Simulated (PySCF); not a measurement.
**Ways to converge the SCF of NaCa⁺**

Aim: find out which solver settings change the answer for NaCa⁺.

Program: PySCF 2.14.0. Level of theory: each script names its method and basis. These are calculated values, not measurements.

4 further runs of the same task are left out: 4 that didn't finish.

## Step 1: The system as given

NaCa⁺: 2 atoms, charge 1, spin multiplicity 1.

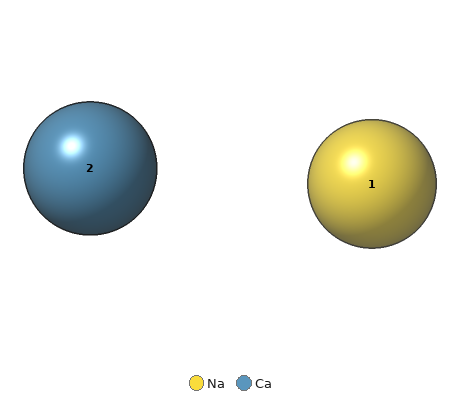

The starting geometry (sodium yellow, calcium blue); atoms are numbered from 1 in the order of the file.

## Step 2: Base script

Contents of input.py:

```python
from pyscf import gto, dft

mol = gto.M(
    atom='Na 0 0 0; Ca 0 0 3.755',
    basis='6-31+g*',
    charge=1,
    spin=0,
    symmetry=True,
    verbose=3,
)
mf = dft.UKS(mol, xc='revpbe')
mf.kernel()
mf.dip_moment()
print('orbital energies (hartree):', [e[max(0, n-3):n+3].round(4) for e, n in zip(mf.mo_energy, mol.nelec)])
```

Launch:

```bash
$ python input.py
```

The log of this run is left out.

In short: E(SCF) = -839.476508 Eh.

The bond length is a typed value, not an optimised one. The dipole of an ion depends on the origin.

## Step 3: Damping 0.2

Run 1 changes damping: none → 0.2.

input.py: that of step 2 with these lines changed.

```diff
@@ -11,2 +11,4 @@
 mf = dft.UKS(mol, xc='revpbe')
+mf.damp = 0.2
+mf.diis_start_cycle = 8
 mf.kernel()
```

Launch:

```bash
$ python input.py
```

The program printed:

```text
converged SCF energy = -839.476507545951  <S^2> = 4.2282622e-10  2S+1 = 1

WARN: System has nonzero charge 1; the dipole moment is origin-dependent.
Location of origin: [0. 0. 0.]

Dipole moment(X, Y, Z, Debye):  0.00000,  0.00000,  9.13086
orbital energies (hartree): [array([-1.2086, -1.2064, -0.2926, -0.2308, -0.1837, -0.1837]), array([-1.2086, -1.2064, -0.2926, -0.2308, -0.1837, -0.1837])]
```

Run time: 3.2 s. Hardware: 1 thread, shared host.

Outcome: E(SCF) = -839.476508 Eh (no change).

The script also starts DIIS later, which adds to the count of cycles.

## Step 4: DIIS space 12

Run 2 changes DIIS space: default → 12.

input.py: that of step 2 with these lines changed.

```diff
@@ -11,2 +11,3 @@
 mf = dft.UKS(mol, xc='revpbe')
+mf.diis_space = 12
 mf.kernel()
```

Launch:

```bash
$ python input.py
```

The program printed:

```text
converged SCF energy = -839.476507546027  <S^2> = 1.6520961e-08  2S+1 = 1

WARN: System has nonzero charge 1; the dipole moment is origin-dependent.
Location of origin: [0. 0. 0.]

Dipole moment(X, Y, Z, Debye):  0.00000,  0.00000,  9.13030
orbital energies (hartree): [array([-1.2086, -1.2064, -0.2926, -0.2308, -0.1837, -0.1837]), array([-1.2086, -1.2064, -0.2926, -0.2308, -0.1837, -0.1837])]
```

It took 2.3 s on 1 thread, shared host.

Outcome: E(SCF) = -839.476508 Eh (no change).

## Step 5: Damping 0.5

Run 3 changes damping: none → 0.5.

input.py: that of step 2 with these lines changed.

```diff
@@ -11,2 +11,4 @@
 mf = dft.UKS(mol, xc='revpbe')
+mf.damp = 0.5
+mf.diis_start_cycle = 8
 mf.kernel()
```

Launch:

```bash
$ python input.py
```

The program printed:

```text
converged SCF energy = -839.476507546213  <S^2> = 1.9186075e-09  2S+1 = 1

WARN: System has nonzero charge 1; the dipole moment is origin-dependent.
Location of origin: [0. 0. 0.]

Dipole moment(X, Y, Z, Debye):  0.00000,  0.00000,  9.13004
orbital energies (hartree): [array([-1.2086, -1.2064, -0.2926, -0.2308, -0.1837, -0.1837]), array([-1.2086, -1.2064, -0.2926, -0.2308, -0.1837, -0.1837])]
```

It took 3 s on 1 thread, shared host.

This run: E(SCF) = -839.476508 Eh (no change).

The script also starts DIIS later, which adds to the count of cycles.

## Step 6: Second-order solver on

Run 4 changes second-order solver: off → on.

input.py: that of step 2 with these lines changed.

```diff
@@ -11,2 +11,3 @@
 mf = dft.UKS(mol, xc='revpbe')
+mf = mf.newton()
 mf.kernel()
```

Launch:

```bash
$ python input.py
```

The program printed:

```text
converged SCF energy = -839.476507545979  <S^2> = 1.25941e-08  2S+1 = 1

WARN: Orbital degeneracy broken

WARN: System has nonzero charge 1; the dipole moment is origin-dependent.
Location of origin: [0. 0. 0.]

Dipole moment(X, Y, Z, Debye):  0.00000,  0.00000,  9.12992
orbital energies (hartree): [array([-1.2086, -1.2064, -0.2926, -0.2308, -0.1837, -0.1837]), array([-1.2086, -1.2064, -0.2926, -0.2308, -0.1837, -0.1837])]
```

It took 3.3 s on 1 thread, shared host.

Result: E(SCF) = -839.476508 Eh (no change).

## Step 7: All runs together

```csv
run,E(SCF) (hartree),from base (eV),gap (eV)
base,-839.476508,0,1.68
damping 0.2,-839.476508,0.0000,1.68
DIIS space 12,-839.476508,0.0000,1.68
damping 0.5,-839.476508,0.0000,1.68
second-order solver on,-839.476508,0.0000,1.68
```

Wall time on 1 thread, shared host, start-up included: base 2.3 s; damping 0.2 3.2 s; DIIS space 12 2.3 s; damping 0.5 3 s; second-order solver on 3.3 s.

In words: The SCF energy stays the same, to the digits that matter, with damping 0.2 or DIIS space 12 or damping 0.5 or second-order solver on.
